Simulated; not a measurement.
**triplet BrNO at 6 levels**

We compute a comparison of 6 runs (U-wB97X/STO-3G, UB3LYP/STO-3G, UBLYP/STO-3G, UHSE06/STO-3G, UPBE/STO-3G, UCCSDT(Q)/STO-3G) of triplet BrNO. 

The calculation is run with an electronic-structure code.

### Step 1. The molecule

BrNO: 3 atoms, total charge 0, spin state triplet. SMILES of the parent species: `O=NBr`. The shape is that of a PBE0-D4/def2-TZVP optimisation. That shape belongs to the parent species and isn't relaxed for this state.

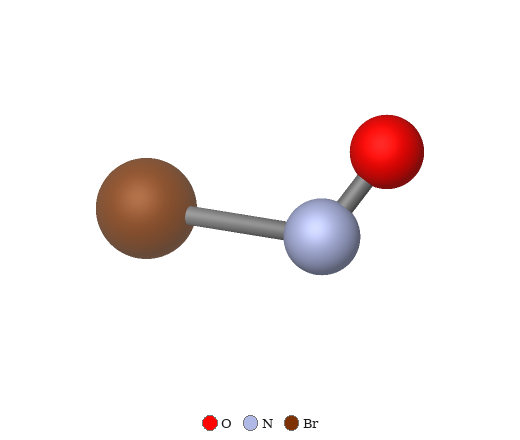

The structure, seen from a chosen angle (oxygen red, nitrogen light blue, bromine brown).

### Step 2. A single-point energy at U-wB97X/STO-3G (run 1)

The input, molecule.yaml:

```yaml
basis:
  gaussian: {orbitals: STO-3G}
crystal:
  periodic: [false, false, false]
  atoms:
    - {symbol: O, position_ang: [0.941780, -0.646800, 0.448530]}
    - {symbol: N, position_ang: [-0.044940, -0.636480, -0.092930]}
    - {symbol: Br, position_ang: [-0.896840, 1.283280, -0.355590]}
total_charge: 0
magnetization: {spin_polarized: true, initial_magnetization: 2}
hamiltonian: {xc: {name: wB97X}}
accuracy: high
```

Run with:

```bash
$ dft run molecule.yaml --threads 1 --pin off --max-ram 3480MiB --events-out events.jsonl --progress --plain --runs-dir runs
```

The program printed:

```text
Warning: RAYON_NUM_THREADS=1 ignored (pool sized by the plan → 1); use --threads N
Functional definition: wB97X
  name "wB97X"
  parameter omega = 0.3/bohr
  parameter cx = 0.157706
  parameter cx1 = 0.726479
  parameter cx2 = 1.04760
  parameter cx3 = -5.70635
  parameter cx4 = 13.2794
  parameter css1 = -4.33879
  parameter css2 = 18.2308
  parameter css3 = -31.7430
  parameter css4 = 17.2901
  parameter cos1 = 2.37031
  parameter cos2 = -11.3995
  parameter cos3 = 6.58405
  parameter cos4 = -3.78132
  exchange = spin_sum(e_x_unif_sr(omega)*poly(b97_u_x, 1 - cx, cx1, cx2, cx3, cx4)) + cx*exact_x_sr(omega)
      + exact_x_lr(omega)
  correlation = spin_sum(e_c_pw_same_spin*poly(b97_u_same, 1, css1, css2, css3, css4))
      + integral(e_c_pw_opposite_spin*poly(b97_u_opposite, 1, cos1, cos2, cos3, cos4))
394 factors; integrals over basis functions are off by at most 4.4e-8 eV
122 factors; integrals over basis functions are off by at most 1.7e-9 eV
mean field evaluation 1: about -72765.6276 eV, gradient 9.0e0 eV
mean field evaluation 2: about -72766.4856 eV, gradient 2.3e0 eV
mean field evaluation 4: about -72766.5674 eV, gradient 7.1e-1 eV
mean field evaluation 8: about -72766.5798 eV, gradient 7.1e-2 eV
mean field evaluation 16: about -72766.5806 eV, gradient 1.2e-4 eV
mean field evaluation 32: about -72766.4477 eV, gradient 1.4e0 eV
mean field -72766.58063401 eV, -2674.1225153399 hartree, gradient 2.7e-8 eV, S^2 2.011267; 5 other end points of the search recorded, 0 dependent functions left out
reference -72766.58063316 eV, -2674.1225153088 hartree; 26, 24 occupied and 2, 4 virtual orbitals, 394 factors
Total energy: -72766.58063316 eV, -2674.1225153088 hartree
```

Wall time 13 s (1 thread of Intel Xeon Platinum 8375C at 2.90GHz (Ice Lake), shared host); peak memory 0.39 GiB.

### Step 3. The energy at UB3LYP/STO-3G (run 2)

The input, job.yaml:

```yaml
basis:
  gaussian: {orbitals: STO-3G}
crystal:
  periodic: [false, false, false]
  atoms:
    - {symbol: O, position_ang: [0.941780, -0.646800, 0.448530]}
    - {symbol: "N", position_ang: [-0.044940, -0.636480, -0.092930]}
    - {symbol: Br, position_ang: [-0.896840, 1.283280, -0.355590]}
hamiltonian: {xc: {name: B3LYP}}
total_charge: 0
magnetization: {spin_polarized: true, initial_magnetization: 2}
accuracy: high
```

Run with:

```bash
$ dft run job.yaml --threads 1 --pin off --max-ram 3480MiB --events-out events.jsonl --progress --plain --runs-dir runs
```

The program printed:

```text
Warning: RAYON_NUM_THREADS=1 ignored (pool sized by the plan → 1); use --threads N
Functional definition: B3LYP
  name "B3LYP"
  parameter a0 = 0.2
  parameter ax = 0.72
  parameter ac = 0.81
  exchange = (1 - a0 - ax)*slater_x + ax*b88_x + a0*exact_x
  correlation = (1 - ac)*vwn_rpa_c + ac*lyp_c
394 factors; integrals over basis functions are off by at most 4.4e-8 eV
mean field evaluation 1: about -72763.8993 eV, gradient 7.0e0 eV
mean field evaluation 2: about -72763.8994 eV, gradient 7.9e0 eV
mean field evaluation 4: about -72764.3861 eV, gradient 8.5e-1 eV
mean field evaluation 8: about -72764.4029 eV, gradient 2.5e-2 eV
mean field evaluation 16: about -72764.4030 eV, gradient 5.3e-6 eV
mean field -72764.40301756 eV, -2674.0424894116 hartree, gradient 1.5e-8 eV, S^2 2.006103; 2 other end points of the search recorded, 0 dependent functions left out
reference -72764.40303794 eV, -2674.0424901606 hartree; 26, 24 occupied and 2, 4 virtual orbitals, 394 factors
Total energy: -72764.40303794 eV, -2674.0424901606 hartree
```

Run time: 2.3 s. Hardware: 1 thread of Intel Xeon Platinum 8375C at 2.90GHz (Ice Lake), shared host; peak memory 0.15 GiB.

Run 3 isn't shown in full; the table further down has it.

### Step 4. The energy at UHSE06/STO-3G (run 4)

The input, job.yaml:

```yaml
crystal:
  periodic: [false, false, false]
  atoms:
    - symbol: O
      position_ang: [0.941780, -0.646800, 0.448530]
    - symbol: N
      position_ang: [-0.044940, -0.636480, -0.092930]
    - symbol: Br
      position_ang: [-0.896840, 1.283280, -0.355590]
basis:
  gaussian:
    orbitals: STO-3G
hamiltonian:
  xc: hse06
accuracy: high
magnetization:
  spin_polarized: true
  initial_magnetization: 2
```

Run with:

```bash
$ dft run job.yaml --threads 1 --pin off --max-ram 3480MiB --events-out events.jsonl --progress --plain --runs-dir runs
```

The program printed:

```text
Warning: RAYON_NUM_THREADS=1 ignored (pool sized by the plan → 1); use --threads N
Functional definition: HSE06
  name "HSE06"
  parameter a = 0.25
  parameter omega = 0.11/bohr
  exchange = pbe_x - a*pbe_x_sr(omega) + a*exact_x_sr(omega)
  correlation = pbe_c
394 factors; integrals over basis functions are off by at most 4.4e-8 eV
45 factors; integrals over basis functions are off by at most 1.9e-9 eV
mean field evaluation 1: about -72755.2661 eV, gradient 6.9e0 eV
mean field evaluation 2: about -72755.2077 eV, gradient 8.3e0 eV
mean field evaluation 4: about -72755.7405 eV, gradient 8.6e-1 eV
mean field evaluation 8: about -72755.7688 eV, gradient 1.8e-2 eV
mean field evaluation 16: about -72755.7688 eV, gradient 9.9e-6 eV
mean field -72755.76883375 eV, -2673.7251890088 hartree, gradient 2.3e-8 eV, S^2 2.007758; 4 other end points of the search recorded, 0 dependent functions left out
reference -72755.76883483 eV, -2673.7251890487 hartree; 26, 24 occupied and 2, 4 virtual orbitals, 394 factors
Total energy: -72755.76883483 eV, -2673.7251890487 hartree
```

It took 2.6 s on 1 thread of Intel Xeon Platinum 8375C at 2.90GHz (Ice Lake), shared host; peak memory 0.15 GiB.

Run 5 isn't shown in full; the table further down has it.

### Step 5. The energy at UCCSDT(Q)/STO-3G (run 6)

The input, run.yaml:

```yaml
crystal:
  periodic: [false, false, false]
  atoms:
    - {symbol: O, position_ang: [0.941780, -0.646800, 0.448530]}
    - {symbol: "N", position_ang: [-0.044940, -0.636480, -0.092930]}
    - {symbol: Br, position_ang: [-0.896840, 1.283280, -0.355590]}
basis:
  gaussian:
    orbitals: STO-3G
correlation:
  method: ccsdt_q
  frozen_orbitals: {Br: 9, "N": 1, O: 1}
scf:
  omitted_lower_state_checks: [cluster_reference, increment]
accuracy: high
magnetization:
  spin_polarized: true
  initial_magnetization: 2
```

Run with:

```bash
$ dft run run.yaml --threads 1 --pin off --max-ram 3480MiB --events-out events.jsonl --progress --plain --runs-dir runs
```

The program printed (excerpt; [...] marks lines left out):

```text
Warning: RAYON_NUM_THREADS=1 ignored (pool sized by the plan → 1); use --threads N
Functional definition: HF
  name "HF"
[...]
394 factors; integrals over basis functions are off by at most 4.4e-8 eV
[...]
mean field -72712.48708803 eV, -2672.1346141912 hartree, gradient 2.8e-8 eV, S^2 2.096491; 11 other end points of the search recorded, 0 dependent functions left out
11 core orbitals not correlated: weight in the atoms' cores, before any rotation towards them, 1.000 or more for the frozen orbitals, at most 0.000 for the correlated occupied ones
reference -72712.48708803 eV, -2672.1346141912 hartree; 15, 13 occupied and 2, 4 virtual orbitals, 394 factors
second order -2.56020168 eV of doubles, -0.00000000 eV of singles
cycle   1  -2.78460474 eV  change   -2.2e-1 eV  update   8.2e-2
[...]
cycle  38  -3.27244226 eV  change   -2.0e-9 eV  update   1.3e-9
perturbative correction -0.01311065 eV, -0.0004818074 hartree
Total energy: -72715.77264094 eV, -2672.2553560335 hartree
Checks for a lower state left out: cluster_reference, increment
```

Run time: 9.9 s. Hardware: 1 thread of Intel Xeon Platinum 8375C at 2.90GHz (Ice Lake), shared host; peak memory 0.21 GiB.

### Step 6. All runs side by side

| run | level | frozen core orbitals | energy (Eh) | ⟨S²⟩ | wall time |
| --- | --- | --- | --- | --- | --- |
| 1 | U-wB97X/STO-3G | – | -2674.122515 | 2.011 | 13 s |
| 2 | UB3LYP/STO-3G | – | -2674.042490 | 2.006 | 2.3 s |
| 3 | UBLYP/STO-3G | – | -2673.903848 | 2.002 | 3.9 s |
| 4 | UHSE06/STO-3G | – | -2673.725189 | 2.008 | 2.6 s |
| 5 | UPBE/STO-3G | – | -2673.496971 | 2.002 | 3.9 s |
| 6 | UCCSDT(Q)/STO-3G | 11 | -2672.255356 | 2.096 | 9.9 s |

### Step 7. Summary of results

```
                                           quantity           value
                                run 6: total energy  -2672.25536 Eh
run 6: correlation energy (11 core orbitals frozen)      -120.7 mEh
                                        run 6: ⟨S²⟩           2.096
                               run 6: T1 diagnostic           0.024
```

Totals of different functionals can't be ranked against each other. All runs together took 36 s, the longest 13 s.
